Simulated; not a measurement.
## Wannier-function calculation, with input and output: LuSb

System: LuSb (P6₃/mmc, 4 atoms in the cell).
Method: maximally localised Wannier functions of PBE bands, plane waves, PAW, no spin polarisation.

The structure was built on a prototype by a generator. The geometry comes from this level: r2SCAN. It belongs to a series of runs on one base structure; here: anion p. Figures and captions count atoms from 1; the log counts them from 0 in places.

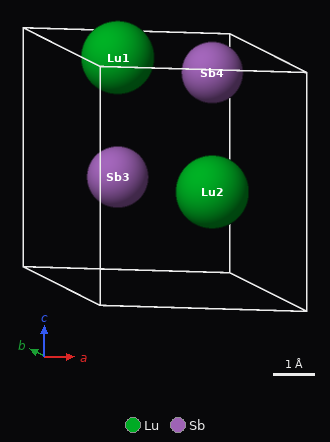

The structure as given in the input (spheres-only view of the cell of the calculation, seen slightly off an axis; atoms are numbered from 1 in the order of the input). An atom can appear more than once, as a periodic image.

Input file
```yaml
crystal:
  lattice:
    - [5.158979196, 0.0, 0.0]
    - [-2.579489598, 4.4678070413, 0.0]
    - [0.0, 0.0, 6.0161771962]
  atoms:
    - { symbol: Lu, position: [0.3333333333, 0.6666666667, -0.0625] }
    - { symbol: Lu, position: [0.6666666667, 0.3333333333, 0.4375] }
    - { symbol: Sb, position: [0.3333333333, 0.6666666667, 0.4375] }
    - { symbol: Sb, position: [0.6666666667, 0.3333333333, 0.9375] }
kpoints:
  mp_grid: { grid: [6, 6, 4] }
  band_path:
    path:
      - [[0.0, 0.0, 0.0], [0.5, -4.363979177648e-17, -7.529603719841e-36], [0.3333333333333, 0.3333333333333, -4.397884869494e-35], [0.0, 0.0, 0.0], [-5.494880807053e-52, 2.604414471949e-51, 0.5], [0.5, -4.363979177648e-17, 0.5], [0.3333333333333, 0.3333333333333, 0.5], [-5.494880807053e-52, 2.604414471949e-51, 0.5]]
      - [[0.5, -4.363979177648e-17, 0.5], [0.5, -4.363979177648e-17, -7.529603719841e-36]]
      - [[0.3333333333333, 0.3333333333333, 0.5], [0.3333333333333, 0.3333333333333, -4.397884869494e-35]]
    npoints: 10
hamiltonian:
  xc: pbe
scf:
  occupations: { method: fermi_dirac, width: 0.02 }
  n_extra_bands: 6
output:
  forces: false
  stress: false
  eigenvalues: true
  wannier:
    kmesh: [6, 6, 4]
    projections: [{ species: Sb, l: p, shell: 5 }]
    minimise: true
    write_hr: true
    conv_tol: 1.0e-08
    max_iter: 3000
```

File wannier.win
```
! dft wannier90 interface
! projections by site (counted from 0) and shell: 2 5P, 3 5P
! states of the run's bands (counted from 1): 35-40
! their least projectability: 0.6702
num_bands = 6
num_wann  = 6
num_iter  = 2000
conv_tol = 1e-8
conv_window = 5
guiding_centres = true
shell_list = 2 1
write_hr = true

begin unit_cell_cart
Ang
       5.1589791959818605                      0.0                      0.0
      -2.5794895979909302         4.46780704131571                      0.0
                      0.0                      0.0             6.0161771962
end unit_cell_cart

begin atoms_frac
Lu        0.3333333333333333       0.6666666666666666                  -0.0625
Lu        0.6666666666666666       0.3333333333333333                   0.4375
Sb        0.3333333333333333       0.6666666666666666                   0.4375
Sb        0.6666666666666666       0.3333333333333333                   0.9375
end atoms_frac

mp_grid = 6 6 4
```

Command:
```bash
dft run input.yaml --threads 4 --pin off --max-ram 3686MiB --backend cpu --events-out ev --progress --plain --runs-dir out
```

What the program printed
```
Lu: projections on atomic orbitals take those of the free atom [Kr 4d10] 4f14 5s2 5p6 5d1 6s2, of charge +0.00 (hamiltonian.pseudopotentials.projection_atoms); the dataset's partial waves leave at most 5.1e-5 of an orbital's norm unspanned inside its sphere
scf.n_extra_bands = 6 over 40 filled bands (N_el = 80.0): the run solves 46 bands
Engine: dft, aarch64-unknown-linux-gnu
Pseudopotentials: kind: paw
Pseudopotential: Lu, paw, valence charge 25, recommended cutoff 420 eV (normal), Lu.paw
Pseudopotential: Sb, paw, valence charge 15, recommended cutoff 420 eV (normal), Sb.paw
Functional definition: PBE
  parameter kappa = 0.804
  parameter beta = 0.06672455060314922
  exchange = pbe_x(kappa = kappa, mu = beta*pi^2/3)
  correlation = pbe_c(beta = beta)
Crystal: 4 atoms, lattice volume = 138.669 Å³
Basis set: ecut = 420 eV, 2679 PW (Γ)
Bands: 46, of which v1, the nominal top of the filled ones, is band 40 counted from 1 (39 counted from 0)
Symmetry: 24 space group operations
Space group: P63/mmc (ITA 194), of the structure as read, at distance tolerance 5.2e-5 Å
k-points: 21 of 144
Non-local potential: Lu, projectors of the file, l = 0: 3, l = 1: 2, l = 2: 2, l = 3: 3
Non-local potential: Sb, projectors of the file, l = 0: 2, l = 1: 2, l = 2: 2, l = 3: 2
PAW form: soft (Blöchl's): semilocal exchange-correlation on the pseudo side does not see the compensation charge
PAW one-centre angular grid: Lu, 590 points (default); XC on 64 Gauss nodes
PAW one-centre angular grid: Sb, 590 points (default); XC on 64 Gauss nodes
Initial density: superposition of atomic densities (neutral atoms: chi_scale 0, normalization atom), corrected by the library's trained network
Initial wavefunctions: pseudopotential atomic-orbital guess
Functional: x = pbe(κ = 0.804, μ = 0.2195149727645171), c = pbe(β = 0.06672455060314922)
SCF iter   1: F=—  HF=-42436.908341 eV  |F-HF|=—  |Δ(HF+E_count)|=         —  Δρ=1.33e-3  dr2=2.49e-3  ethr=1.77e-3  ⟨swp⟩=8.0  Hψ=4121  notcnv=0
preconditioner: auto → Resta (q_TF=auto, 2.489 Å⁻¹)  ε∞=3.7  [insulator: Δε(μ)=0.261 eV  Ē_g=16.723 eV  σ=0.020 eV  W_gap=0.50  n_scr=28 (ndim 8)  ℏωp=27.5 eV  f_vac=0.162  D(μ)=0.35/eV (n_scr^D=0)  ε∞_Penn≈3.7]
SCF iter   2: F=—  HF=-42436.904600 eV  |F-HF|=—  |Δ(HF+E_count)|=   3.74e-3  Δρ=8.37e-4  dr2=1.32e-3  ethr=3.11e-6  ⟨swp⟩=3.4  Hψ=3007  notcnv=0  defer=33
SCF iter   3: F=—  HF=-42436.905046 eV  |F-HF|=—  |Δ(HF+E_count)|=   4.47e-4  Δρ=4.13e-4  dr2=2.03e-4  ethr=1.65e-6  ⟨swp⟩=2.0  Hψ=1842  notcnv=0  defer=33
SCF iter   4: F=—  HF=-42436.905039 eV  |F-HF|=—  |Δ(HF+E_count)|=   7.69e-6  Δρ=2.28e-4  dr2=7.71e-5  ethr=2.54e-7  ⟨swp⟩=3.0  Hψ=2536  notcnv=0  defer=33
SCF iter   5: F=—  HF=-42436.905001 eV  |F-HF|=—  |Δ(HF+E_count)|=   3.76e-5  Δρ=1.21e-4  dr2=1.69e-5  ethr=9.64e-8  ⟨swp⟩=3.0  Hψ=1992  notcnv=0  defer=33
SCF iter   6: F=—  HF=-42436.905013 eV  |F-HF|=—  |Δ(HF+E_count)|=   1.18e-5  Δρ=4.03e-5  dr2=2.74e-6  ethr=2.11e-8  ⟨swp⟩=2.0  Hψ=1648  notcnv=0  defer=33
SCF iter   7: F=—  HF=-42436.905015 eV  |F-HF|=—  |Δ(HF+E_count)|=   2.26e-6  Δρ=8.35e-6  dr2=1.63e-7  ethr=3.42e-9  ⟨swp⟩=2.6  Hψ=2049  notcnv=0  defer=33
SCF iter   8: F=-42436.905016 eV  HF=-42436.905016 eV  |F-HF|=1.23e-8  |Δ(HF+E_count)|=   3.87e-7  Δρ=3.31e-6  dr2=8.27e-9  ethr=1.25e-10  ⟨swp⟩=9.7  Hψ=4372  notcnv=0
SCF 1 converged in 8 iterations: F = -42436.905016 eV  dr2 = 8.27e-9
  greatest PAW one-centre occupation: 0.998 electrons in one spin orbital (limit 2), on the Lu atom at site 1 (counted from 0), in its partial waves of l = 0
```

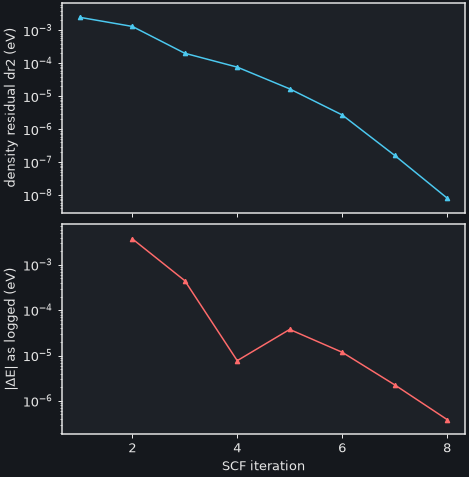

Convergence of the self-consistent field: density residual dr2 and size of the energy change against the SCF iteration. The residual falls at every step.

```
NSCF: frozen V_eff on 93 k-points
NSCF: frozen V_eff on 25 k-points
WARN: eigensolver did not converge in 16 slots of this pass, the one above among them; of largest residual over every band (k=22): 2 band(s) unlocked (lowest unlocked band 44, counted from 0; max residual 3.55e-3 eV among the unlocked bands, 3.55e-3 eV over every band); of lowest unlocked band (k=24): band 42
the Wannier pass solved 25 of the 144 points of its mesh, and has the states at the others by symmetry: states obtained by the crystal's operations at points that were solved too leave a residual of 6.46e-13 eV (read by the count's bands and the next), within 5.56e-6 eV
SCF converged after 8 iterations
Free energy (F): -42436.905016 eV
Harris-Foulkes:  -42436.905016 eV  (|F-HF|=1.23e-8)
Internal energy: -42436.904615 eV  (E = F + TS)
E sigma→0 (E₀):  -42436.904815 eV
Entropy (-TS):   -0.000401 eV (-0.100 meV/atom)
Fermi energy:    9.403331 eV
--- Per-component energies (eV) ---
  E_band       = -580.587139
  E_kinetic    = 1251.173575
  E_local      = -19406.373837  (includes V_loc(G=0)·N_el)
  E_nonlocal   = 1880.161780
  E_hartree    = 8346.403999
  E_xc         = -713.341272
  E_vxc        = -709.338312  (∫ρ·V_xc dr)
  E_paw        = -23902.258396  (= ΣΔE_a)
  E_vpaw       = -289.022302  (= ΣTr[D̂ρ^β])
  E_aug_tail   = 0.000064  (compensation charges beyond the density's cutoff)
  E_ewald      = -9892.670527
  E_smearing   = -0.000401  (= −TS)
  E_closure    = 0.000000  (closes the sum)
  Σ components = -42436.905016   (vs F -42436.905016, Δ=0.00e0)
--- Band table (eV; the first three rows and the last of 21) ---
  k-point 0: bands = ["-47.3770", "-47.3756", "-18.6633", "-18.6633", "-18.6608", "-18.6608", "-18.6229", "-18.6225", "-18.5885", "-18.5885", "-18.5819", "-18.5819", "-18.0310", "-18.0246", "-18.0246", "-18.0081", "-18.0081", "-17.9851", "-0.5124", "0.8517", "3.8695", "3.8727", "3.8764", "3.8871", "3.8876", "3.8876", "3.8891", "3.8891", "3.8924", "3.9002", "3.9002", "3.9061", "3.9061", "3.9142", "6.6013", "7.2352", "7.2352", "7.8203", "7.8203", "10.1569", "10.4131", "10.4131", "10.9518", "10.9852", "12.2333", "12.3851"]
  k-point 1: bands = ["-47.3768", "-47.3758", "-18.6643", "-18.6643", "-18.6625", "-18.6625", "-18.6574", "-18.6562", "-18.5874", "-18.5874", "-18.5828", "-18.5828", "-18.0207", "-18.0207", "-18.0091", "-18.0091", "-17.9870", "-17.9561", "-0.2750", "0.7321", "3.8700", "3.8722", "3.8776", "3.8865", "3.8865", "3.8869", "3.8878", "3.8878", "3.8930", "3.9045", "3.9045", "3.9086", "3.9086", "3.9250", "6.3134", "7.2285", "7.2285", "7.5975", "7.5975", "8.2987", "10.9536", "10.9536", "11.2540", "11.7830", "12.5858", "12.5858"]
  k-point 2: bands = ["-47.3762", "-47.3762", "-18.6876", "-18.6876", "-18.6648", "-18.6648", "-18.6648", "-18.6648", "-18.5850", "-18.5850", "-18.5850", "-18.5850", "-18.0135", "-18.0135", "-18.0135", "-18.0135", "-17.9384", "-17.9384", "0.2819", "0.2819", "3.8711", "3.8711", "3.8814", "3.8814", "3.8863", "3.8863", "3.8863", "3.8863", "3.9096", "3.9096", "3.9096", "3.9096", "3.9132", "3.9132", "6.6817", "6.6817", "7.3157", "7.3157", "7.3157", "7.3157", "11.8045", "11.8045", "12.0395", "12.0395", "12.0395", "12.0395"]
  k-point 20: bands = ["-47.3762", "-47.3762", "-18.7075", "-18.7075", "-18.6316", "-18.6316", "-18.6031", "-18.6031", "-18.5923", "-18.5923", "-18.5860", "-18.5860", "-18.0820", "-18.0820", "-18.0522", "-18.0522", "-17.9122", "-17.9122", "0.7847", "0.7847", "3.8453", "3.8453", "3.8673", "3.8673", "3.8844", "3.8844", "3.8885", "3.8885", "3.9050", "3.9050", "3.9127", "3.9127", "3.9306", "3.9306", "5.3437", "5.3437", "7.1802", "7.1802", "8.1211", "8.1211", "10.6986", "10.6986", "12.2943", "12.2943", "12.3636", "12.3636"]
Wannier search: line search 1 of at most 3000: gauge-dependent spread (as the search counts it) 0.8879166 Å², largest recent change 2.4e-2 Å² and fall left 1.6e-5 Å² against conv_tol 1.0e-8 Å², 0 stops escaped
```

File wannier.spreads.toml
```
omega_i_ang2 = 25.688451064526348
omega_d_ang2 = 0.048951383729486195
omega_od_ang2 = 0.838908685765394
omega_total_ang2 = 26.57631113402123
least_projectability = 0.6702310537633768
b_vectors_match_mmn = true
n_iter = 21
converged = true
rejected_fitted_steps = 1

[[wannier]]
r = [2.63935944280154, 1.5962192735537002, 5.640166121276661]
spread = 4.338427988143387

[[wannier]]
r = [0.059872530422543514, 2.87158915608082, 2.63207752330259]
spread = 4.3384279948736655

[[wannier]]
r = [-0.057594022842044075, 3.0869754702962315, 2.6320775233793694]
spread = 4.339274204899581

[[wannier]]
r = [2.521898186986209, 1.3808300702693952, 5.640166121525354]
spread = 4.339274212858491

[[wannier]]
r = [2.5793192783037013, 1.489276399837893, 5.640166121777389]
spread = 4.610453366509937

[[wannier]]
r = [-0.00017031986735026138, 2.9785306495724533, 2.6320775234874314]
spread = 4.610453366735992

[[curvature_check]]
after_line_search = 8
omega_tilde_before_ang2 = 0.8878631921357183
krylov_steps = 28
lowest_ritz_value_ang2 = -3.515784695200719e-5
residual_ang2 = 7.657878057544785e-15
settled = true
first_negative_step = 6
curvature_along_ang2 = -3.515784695200718e-5
angle_rad = 0.09566075837885525
omega_tilde_after_ang2 = 0.8878628204932911
outcome = "escaped"

[[curvature_check]]
after_line_search = 21
omega_tilde_before_ang2 = 0.8878600694948802
krylov_steps = 28
lowest_ritz_value_ang2 = 2.142779033316677e-6
residual_ang2 = 6.902278621078881e-15
settled = true
outcome = "no-negative-curvature"
```

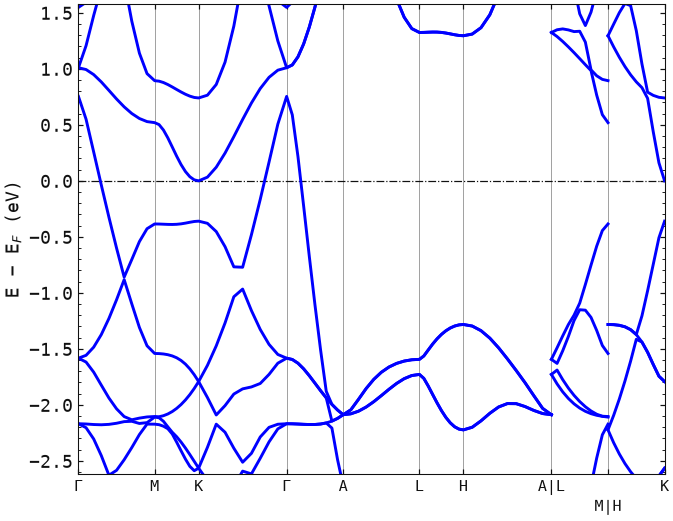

Band structure along Γ–M–K–Γ–A–L–H–A|L–M|H–K, with energies from the Fermi level. Bands cross the Fermi level: a metal at this level of theory.

Summary

```json
{"quantity": "outcome", "value": "converged"}
{"quantity": "space group (tolerance 0.01 Å)", "value": "P6₃/mmc (194)"}
{"quantity": "electrons treated", "value": "80"}
{"quantity": "free energy", "value": "−42436.9050 eV"}
{"quantity": "total spread of the Wannier functions", "value": "26.576 Å²"}
{"quantity": "Fermi energy", "value": "9.403 eV"}
{"quantity": "band gap", "value": "none (metallic)"}
{"quantity": "hardware", "value": "4 threads of Arm Neoverse V2, 24 GiB of memory available, shared host"}
{"quantity": "wall time", "value": "9.5 s (CPU time 36 s)"}
{"quantity": "peak memory", "value": "0.62 GiB"}
```

Remarks

The program warns: the eigensolver left some states unconverged.
